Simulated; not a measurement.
**Single-point calculation, with input and output: WO**

WO (F-43m, 2 atoms in the cell), computed with DFT r2SCAN+U, scalar-relativistic, plane waves, PAW, Ueff = 6.2 eV on W d, no spin polarisation.

The structure was built on a prototype by a generator; it need not be a known phase. It belongs to a series of runs on one base structure; here: volume nm: 1.0 V/V0. Figures and captions count atoms from 1; the log counts them from 0 in places.

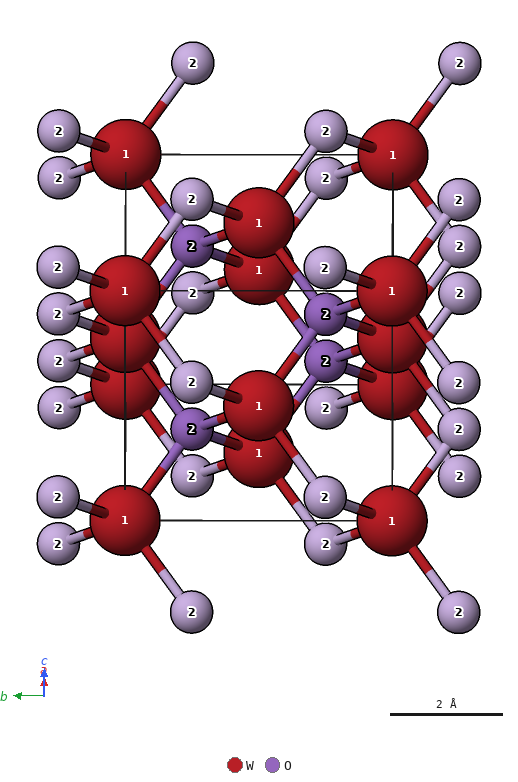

Fig. 1: The input geometry (ball-and-stick view of the cell 4 times as large as that of the calculation, set on its symmetry axes, seen at an oblique angle; neighbours outside the cell are drawn fainter; atoms are numbered from 1 in the order of the input). An atom can appear more than once, as a periodic image.

### The input
```yaml
crystal:
  lattice:
    - [0.0, 2.3991320505, 2.3991320505]
    - [2.3991320505, 0.0, 2.3991320505]
    - [2.3991320505, 2.3991320505, 0.0]
  atoms:
    - { symbol: W, position: [0.0, 0.0, 0.0] }
    - { symbol: O, position: [0.25, 0.25, 0.25] }
basis:
  ecutwfc: 500
kpoints:
  mp_grid: { grid: [10, 10, 10] }
hamiltonian:
  xc: r2scan
  hubbard: { sites: [{ species: W, l: d, u_eff: 6.2 }] }
scf:
  occupations: { method: gaussian, width: 0.02 }
output:
  forces: true
  stress: true
  eigenvalues: true
```

Launch command:
```bash
dft run input.yaml --threads 1 --pin off --max-ram 2560MiB --backend cpu --events-out ev --progress --plain --runs-dir out
```

### Log
```
W: projections on atomic orbitals take those of the free atom [Kr 4d10 4f14] 5s2 5p6 5d4 6s2, of charge +0.00 (hamiltonian.pseudopotentials.projection_atoms); the dataset's partial waves leave at most 6.5e-5 of an orbital's norm unspanned inside its sphere
O: projections on atomic orbitals take those of the free atom [He] 2s2 2p4, of charge +0.00 (hamiltonian.pseudopotentials.projection_atoms); the dataset's partial waves leave at most 1.9e-8 of an orbital's norm unspanned inside its sphere
Engine: dft, x86_64-unknown-linux-gnu
Pseudopotentials: kind: paw
Pseudopotential: W, paw, valence charge 14, recommended cutoff 500 eV (meta_gga), W.paw
Pseudopotential: O, paw, valence charge 6, recommended cutoff 500 eV (meta_gga), O.paw
Functional definition: r2SCAN
  parameter k0 = 0.174
  parameter k1 = 0.065
  parameter a1 = 4.9479
  exchange = r2scan_x(k0 = k0, k1 = k1, a1 = a1)
  correlation = r2scan_c
Crystal: 2 atoms, lattice volume = 27.618 Å³
Basis set: ecut = 500 eV, 725 PW (Γ), exchange–correlation on 100×100×100 points (64 copies of the dense FFT grid, shifted against one another)
Bands: 14, of which v1, the nominal top of the filled ones, is band 10 counted from 1 (9 counted from 0)
Symmetry: 24 space group operations
Space group: F-43m (ITA 216), of the structure as read, at distance tolerance 3.0e-5 Å
k-points: 47 of 1000 (time reversal used)
Non-local potential: W, projectors of the file, l = 0: 3, l = 1: 2, l = 2: 2, l = 3: 1
Non-local potential: O, projectors of the file, l = 0: 2, l = 1: 2, l = 2: 1
PAW form: soft (Blöchl's): semilocal exchange-correlation on the pseudo side does not see the compensation charge
PAW frozen core: W, regenerated for the run's functional (the file was generated under x = pbe(κ = 0.804, μ = 0.2195149727645171), c = pbe(β = 0.06672455060314922))
PAW frozen core: O, regenerated for the run's functional (the file was generated under x = pbe(κ = 0.804, μ = 0.2195149727645171), c = pbe(β = 0.06672455060314922))
PAW one-centre angular grid: W, 590 points (default); XC on 160 Gauss nodes
PAW one-centre angular grid: O, 302 points (default); XC on 160 Gauss nodes
Initial density: superposition of atomic densities (chi_scale 0.1, normalization cell, long waves kept (reshape's long-wave potential 0.00 eV rms))
Initial wavefunctions: pseudopotential atomic-orbital guess
Functional: x = r2scan, c = r2scan; τ floored in thin density (d = 2e-4 eV/Å³)
iter 1 solved again at ethr=2.91e-3 eV; its pass at ethr=3.10e-3 eV (dr2=5.82e-1 eV) is discarded
SCF iter   1: F=—  HF=-10955.491828 eV  |F-HF|=—  |Δ(HF+E_count)|=         —  Δρ=4.84e-2  dr2=5.81e-1  dr2_τ=1.56e-1  ethr=2.91e-3  ⟨swp⟩=1.0  Hψ=4273  notcnv=0
preconditioner: auto → none  [insulator: Δε(μ)=0.062 eV  Ē_g=11.237 eV  σ=0.020 eV  W_gap=0.60  n_scr=8 (ndim 8)  ℏωp=24.5 eV  f_vac=0.000  D(μ)=1.72/eV (n_scr^D=14)  ε∞_Penn≈5.7]
SCF iter   2: F=—  HF=-10955.812156 eV  |F-HF|=—  |Δ(HF+E_count)|=   3.20e-1  Δρ=5.20e-2  dr2=5.28e-1  dr2_τ=1.20e-1  ethr=2.90e-3  ⟨swp⟩=2.4  Hψ=1158  notcnv=0
SCF iter   3: F=—  HF=-10955.775749 eV  |F-HF|=—  |Δ(HF+E_count)|=   3.64e-2  Δρ=1.84e-2  dr2=4.42e-2  dr2_τ=4.30e-3  ethr=2.64e-3  ⟨swp⟩=2.0  Hψ=1205  notcnv=0  defer=7
SCF iter   4: F=—  HF=-10955.886478 eV  |F-HF|=—  |Δ(HF+E_count)|=   1.11e-1  Δρ=1.15e-2  dr2=2.06e-2  dr2_τ=1.82e-3  ethr=2.21e-4  ⟨swp⟩=2.8  Hψ=1219  notcnv=0  defer=7
SCF iter   5: F=—  HF=-10955.949446 eV  |F-HF|=—  |Δ(HF+E_count)|=   6.30e-2  Δρ=1.76e-2  dr2=6.44e-2  dr2_τ=4.35e-3  ethr=1.03e-4  ⟨swp⟩=2.0  Hψ=1186  notcnv=0  defer=7  recentre
SCF iter   6: F=—  HF=-10955.829050 eV  |F-HF|=—  |Δ(HF+E_count)|=   1.20e-1  Δρ=1.61e-2  dr2=6.29e-2  dr2_τ=3.93e-3  ethr=1.03e-4  ⟨swp⟩=2.8  Hψ=1363  notcnv=0  defer=7
SCF iter   7: F=—  HF=-10955.796841 eV  |F-HF|=—  |Δ(HF+E_count)|=   3.22e-2  Δρ=1.61e-2  dr2=7.06e-2  dr2_τ=5.23e-3  ethr=1.03e-4  ⟨swp⟩=2.0  Hψ=1166  notcnv=0  defer=7
SCF iter   8: F=—  HF=-10955.767517 eV  |F-HF|=—  |Δ(HF+E_count)|=   2.93e-2  Δρ=2.06e-2  dr2=1.16e-1  dr2_τ=8.62e-3  ethr=1.03e-4  ⟨swp⟩=2.3  Hψ=961  notcnv=0  defer=7
SCF iter   9: F=—  HF=-10955.809763 eV  |F-HF|=—  |Δ(HF+E_count)|=   4.22e-2  Δρ=1.83e-2  dr2=8.96e-2  dr2_τ=6.72e-3  ethr=1.03e-4  ⟨swp⟩=2.1  Hψ=917  notcnv=0  defer=7
SCF iter  10: F=—  HF=-10955.848344 eV  |F-HF|=—  |Δ(HF+E_count)|=   3.86e-2  Δρ=1.77e-2  dr2=8.20e-2  dr2_τ=6.95e-3  ethr=1.03e-4  ⟨swp⟩=2.1  Hψ=1088  notcnv=0  defer=7
SCF iter  11: F=—  HF=-10955.910118 eV  |F-HF|=—  |Δ(HF+E_count)|=   6.18e-2  Δρ=2.09e-2  dr2=1.17e-1  dr2_τ=9.61e-3  ethr=1.03e-4  ⟨swp⟩=2.0  Hψ=999  notcnv=0  defer=6
SCF iter  12: F=—  HF=-10956.013240 eV  |F-HF|=—  |Δ(HF+E_count)|=   1.03e-1  Δρ=2.76e-2  dr2=2.05e-1  dr2_τ=1.61e-2  ethr=1.03e-4  ⟨swp⟩=2.5  Hψ=1307  notcnv=0  defer=6
SCF iter  13: F=—  HF=-10955.874826 eV  |F-HF|=—  |Δ(HF+E_count)|=   1.38e-1  Δρ=1.71e-2  dr2=7.64e-2  dr2_τ=6.30e-3  ethr=1.03e-4  ⟨swp⟩=3.1  Hψ=1393  notcnv=0  defer=6
SCF iter  14: F=—  HF=-10955.605211 eV  |F-HF|=—  |Δ(HF+E_count)|=   2.70e-1  Δρ=2.96e-2  dr2=2.53e-1  dr2_τ=1.88e-2  ethr=1.03e-4  ⟨swp⟩=3.0  Hψ=1719  notcnv=0  defer=6  recentre
SCF iter  15: F=—  HF=-10955.679674 eV  |F-HF|=—  |Δ(HF+E_count)|=   7.45e-2  Δρ=2.47e-2  dr2=1.70e-1  dr2_τ=1.28e-2  ethr=1.03e-4  ⟨swp⟩=2.0  Hψ=1072  notcnv=0  defer=7
SCF iter  16: F=—  HF=-10955.838698 eV  |F-HF|=—  |Δ(HF+E_count)|=   1.59e-1  Δρ=1.84e-2  dr2=8.84e-2  dr2_τ=7.41e-3  ethr=1.03e-4  ⟨swp⟩=2.8  Hψ=1324  notcnv=0  defer=7
SCF iter  17: F=—  HF=-10955.881336 eV  |F-HF|=—  |Δ(HF+E_count)|=   4.26e-2  Δρ=1.86e-2  dr2=9.51e-2  dr2_τ=7.83e-3  ethr=1.03e-4  ⟨swp⟩=2.0  Hψ=1168  notcnv=0  defer=6
SCF iter  18: F=—  HF=-10956.137622 eV  |F-HF|=—  |Δ(HF+E_count)|=   2.56e-1  Δρ=3.04e-2  dr2=2.74e-1  dr2_τ=2.02e-2  ethr=1.03e-4  ⟨swp⟩=2.9  Hψ=1405  notcnv=0  defer=7  recentre
SCF iter  19: F=—  HF=-10955.923597 eV  |F-HF|=—  |Δ(HF+E_count)|=   2.14e-1  Δρ=2.13e-2  dr2=1.32e-1  dr2_τ=9.69e-3  ethr=1.03e-4  ⟨swp⟩=2.9  Hψ=1583  notcnv=0  defer=4
SCF iter  20: F=—  HF=-10956.004446 eV  |F-HF|=—  |Δ(HF+E_count)|=   8.08e-2  Δρ=2.64e-2  dr2=2.06e-1  dr2_τ=1.51e-2  ethr=1.03e-4  ⟨swp⟩=2.3  Hψ=984  notcnv=0  defer=4
SCF iter  21: F=-10956.177822 eV  HF=-10956.169186 eV  |F-HF|=8.64e-3  |Δ(HF+E_count)|=   1.65e-1  Δρ=2.98e-2  dr2=2.62e-1  dr2_τ=1.86e-2  ethr=1.03e-4  ⟨swp⟩=2.9  Hψ=1562  notcnv=0  defer=4
SCF iter  22: F=-10956.300808 eV  HF=-10956.292723 eV  |F-HF|=8.09e-3  |Δ(HF+E_count)|=   1.24e-1  Δρ=3.28e-2  dr2=3.30e-1  dr2_τ=2.29e-2  ethr=1.03e-4  ⟨swp⟩=2.5  Hψ=1365  notcnv=0  defer=3
SCF iter  23: F=-10956.014953 eV  HF=-10955.995184 eV  |F-HF|=1.98e-2  |Δ(HF+E_count)|=   2.98e-1  Δρ=2.25e-2  dr2=1.39e-1  dr2_τ=1.00e-2  ethr=1.03e-4  ⟨swp⟩=3.1  Hψ=1652  notcnv=0  defer=2
SCF iter  24: F=-10955.840309 eV  HF=-10955.820204 eV  |F-HF|=2.01e-2  |Δ(HF+E_count)|=   1.75e-1  Δρ=1.47e-2  dr2=5.11e-2  dr2_τ=4.16e-3  ethr=1.03e-4  ⟨swp⟩=2.7  Hψ=1706  notcnv=0  defer=4
SCF iter  25: F=-10955.649551 eV  HF=-10955.627765 eV  |F-HF|=2.18e-2  |Δ(HF+E_count)|=   1.92e-1  Δρ=2.37e-2  dr2=1.47e-1  dr2_τ=1.05e-2  ethr=1.03e-4  ⟨swp⟩=2.8  Hψ=1670  notcnv=0  defer=5  recentre
SCF iter  26: F=-10955.875527 eV  HF=-10955.883307 eV  |F-HF|=7.78e-3  |Δ(HF+E_count)|=   2.56e-1  Δρ=1.73e-2  dr2=9.01e-2  dr2_τ=6.72e-3  ethr=1.03e-4  ⟨swp⟩=2.9  Hψ=1802  notcnv=0  defer=5
SCF iter  27: F=-10956.143748 eV  HF=-10956.136661 eV  |F-HF|=7.09e-3  |Δ(HF+E_count)|=   2.53e-1  Δρ=2.85e-2  dr2=2.24e-1  dr2_τ=1.71e-2  ethr=1.03e-4  ⟨swp⟩=2.8  Hψ=1749  notcnv=0  defer=5  recentre
SCF iter  28: F=-10955.854020 eV  HF=-10955.855942 eV  |F-HF|=1.92e-3  |Δ(HF+E_count)|=   2.81e-1  Δρ=1.65e-2  dr2=7.92e-2  dr2_τ=6.03e-3  ethr=1.03e-4  ⟨swp⟩=3.0  Hψ=1811  notcnv=0  defer=5
SCF iter  29: F=-10955.965597 eV  HF=-10955.975076 eV  |F-HF|=9.48e-3  |Δ(HF+E_count)|=   1.19e-1  Δρ=2.27e-2  dr2=1.49e-1  dr2_τ=1.12e-2  ethr=1.03e-4  ⟨swp⟩=2.8  Hψ=1580  notcnv=0  defer=5
SCF iter  30: F=-10955.891849 eV  HF=-10955.890130 eV  |F-HF|=1.72e-3  |Δ(HF+E_count)|=   8.49e-2  Δρ=1.63e-2  dr2=7.42e-2  dr2_τ=5.66e-3  ethr=1.03e-4  ⟨swp⟩=2.1  Hψ=1258  notcnv=0  defer=6
Mixer restart at iter 30: flushing history
iter 31 has the input of iteration 22 again, and its energy change is against the last iteration that had it
SCF iter  31: F=-10956.300972 eV  HF=-10956.292739 eV  |F-HF|=8.23e-3  |Δ(HF+E_count)|=   1.55e-5  Δρ=3.28e-2  dr2=3.30e-1  dr2_τ=2.29e-2  ethr=5.00e-6  ⟨swp⟩=2.7  Hψ=6038  notcnv=0
Mixer restart at iter 31: flushing history
iteration 31: the SCF's residuals had fallen too slowly under its mixing. It goes on by minimising its free energy, and can end on another state than longer mixing would; under `scf.algorithm: density_mixing` no SCF does so, but by `scf.convergence.dm_fallback`
SCF iter  32: F=—  HF=-10956.829921 eV  |F-HF|=—  |Δ(HF+E_count)|=   5.37e-1  Δρ=1.93e-2  dr2=9.93e-2  dr2_τ=2.89e-2  ethr=5.00e-6  ⟨swp⟩=3.0  Hψ=6428  notcnv=0
SCF iter  33: F=—  HF=-10956.831211 eV  |F-HF|=—  |Δ(HF+E_count)|=   1.29e-3  Δρ=4.62e-3  dr2=7.00e-3  dr2_τ=1.12e-3  ethr=5.00e-6  ⟨swp⟩=3.1  Hψ=4487  notcnv=0
SCF iter  34: F=—  HF=-10956.829369 eV  |F-HF|=—  |Δ(HF+E_count)|=   1.84e-3  Δρ=5.11e-4  dr2=7.36e-5  dr2_τ=1.44e-5  ethr=5.00e-6  ⟨swp⟩=2.8  Hψ=4024  notcnv=0
SCF iter  35: F=—  HF=-10956.829346 eV  |F-HF|=—  |Δ(HF+E_count)|=   2.34e-5  Δρ=9.28e-5  dr2=1.90e-6  dr2_τ=2.45e-7  ethr=3.68e-7  ⟨swp⟩=2.3  Hψ=2728  notcnv=0
SCF iter  36: F=-10956.829346 eV  HF=-10956.829346 eV  |F-HF|=7.80e-10  |Δ(HF+E_count)|=   5.51e-7  Δρ=5.29e-6  dr2=2.67e-9  dr2_τ=7.28e-10  ethr=5.00e-10  ⟨swp⟩=3.8  Hψ=2476  notcnv=0
SCF iter  37: F=-10956.829346 eV  HF=-10956.829346 eV  |F-HF|=7.88e-10  |Δ(HF+E_count)|=  5.46e-12  Δρ=5.29e-6  dr2=2.67e-9  dr2_τ=7.28e-10  ethr=1.33e-11  ⟨swp⟩=1.8  Hψ=2514  notcnv=0
SCF 1 converged in 37 iterations: F = -10956.829346 eV  dr2 = 2.67e-9
  greatest PAW one-centre occupation: 0.999 electrons in one spin orbital (limit 2), on the W atom at site 0 (counted from 0), in its partial waves of l = 0
```

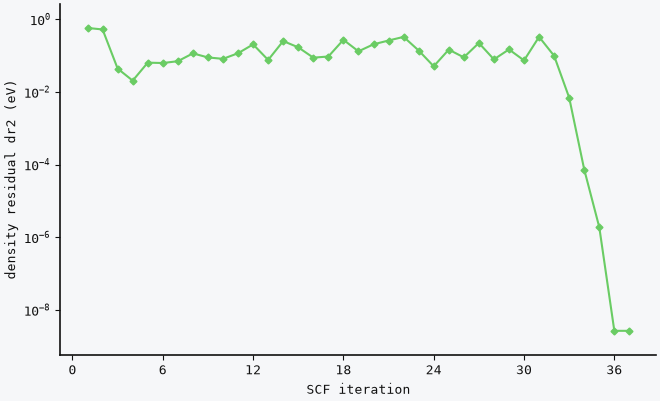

Fig. 2: Convergence of the self-consistent field: density residual dr2 against the SCF iteration. The residual lingers near 0.1 from about step 7 to 21 before it falls again.

```
SCF converged after 37 iterations
Free energy (F): -10956.829346 eV
Harris-Foulkes:  -10956.829346 eV  (|F-HF|=7.88e-10)
Internal energy: -10956.829015 eV  (E = F + TS)
E sigma→0 (E₀):  -10956.829180 eV
Entropy (-TS):   -0.000331 eV (-0.165 meV/atom)
Fermi energy:    14.462758 eV
--- Per-component energies (eV) ---
  E_band       = -169.726126
  E_kinetic    = 636.410988
  E_local      = -1214.564993  (includes V_loc(G=0)·N_el)
  E_nonlocal   = 54.833549
  E_hartree    = 439.654248
  E_xc         = -321.457255
  E_vxc        = -363.019486  (∫ρ·V_xc dr)
  E_hubbard    = 3.132544  (on-site DFT+U / exact-exchange correction)
  E_vhub       = -8.656681  (the Hubbard potential's part of the band-sum identity)
  E_paw        = -8755.993296  (= ΣΔE_a)
  E_vpaw       = -173.572032  (= ΣTr[D̂ρ^β])
  E_aug_tail   = 0.001020  (compensation charges beyond the density's cutoff)
  E_vtau       = 19.532009  (kinetic-family band-sum trace: ∫τ·v_τ [+ j·A + Jᵃ·Aᵃ] dr)
  E_ewald      = -1798.225930
  E_core_change = -0.619890  (= ΣΔE_core)
  E_smearing   = -0.000331  (= −TS)
  E_closure    = 0.000000  (closes the sum)
  Σ components = -10956.829346   (vs F -10956.829346, Δ=0.00e0)
--- Forces (eV/Å), atoms counted from 1 ---
  atom   1  W      0.00000000    -0.00000000    -0.00000000
  atom   2  O     -0.00000000     0.00000000    -0.00000000
  max |Σ_I F_I| component: 1.67e-16 eV/Å
--- Stress (GPa, compression-positive) ---
       23.711862       0.000000      -0.000000
       -0.000000      23.711862      -0.000000
       -0.000000       0.000000      23.711862
  P = ⅓ Tr σ = 23.7119 GPa (237.119 kbar)
--- Band table (eV; the first three rows and the last of 47) ---
  k-point 0: bands = ["-59.8090", "-23.4801", "-23.4801", "-23.4801", "-6.8236", "8.4535", "8.4535", "8.4535", "12.8994", "13.1133", "13.1133", "21.4917", "21.4917", "21.4917"]
  k-point 1: bands = ["-59.8076", "-23.5100", "-23.4838", "-23.4838", "-6.7465", "8.2502", "8.4629", "8.4629", "13.1038", "13.1038", "13.4236", "21.2641", "21.5500", "21.5500"]
  k-point 2: bands = ["-59.8027", "-23.5878", "-23.4937", "-23.4937", "-6.5446", "7.9120", "8.4622", "8.4622", "13.1605", "13.1605", "14.6277", "20.7325", "21.5689", "21.5689"]
  k-point 46: bands = ["-59.7950", "-23.7342", "-23.6240", "-23.5893", "-5.7666", "6.6561", "8.1167", "9.3651", "13.9555", "14.4365", "15.3057", "20.3079", "21.1293", "24.1819"]
Occupation matrices written to [file]
```

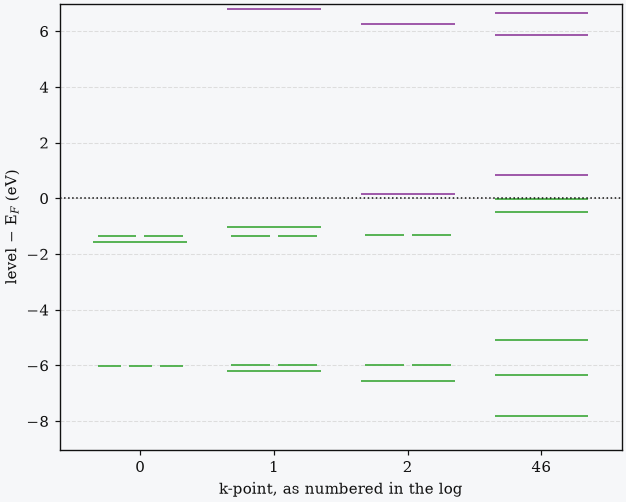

Fig. 3: Kohn–Sham levels near the Fermi level (dotted) at the few k-points that the log prints; levels within 0.02 eV of each other stand side by side. The system is metallic on the full mesh.

### Results in brief

- outcome: converged
- space group (tolerance 0.01 Å): F-43m (216)
- electrons treated: 20
- free energy: −10956.8293 eV
- Fermi energy: 14.463 eV
- gap on the k-point mesh: none (metallic)
- pressure: 23.71 GPa
- largest force (length of the vector): under 0.001 eV/Å
- hardware: 1 thread of Intel Xeon @ 2.50GHz (Skylake/Cascade Lake), 189 GiB of memory available, shared host
- wall time: 47 s
- peak memory: 0.43 GiB

Spin–orbit coupling is left out, which matters for W. The cell is under a pressure of 24 GPa at this level, so it is not at its equilibrium volume.
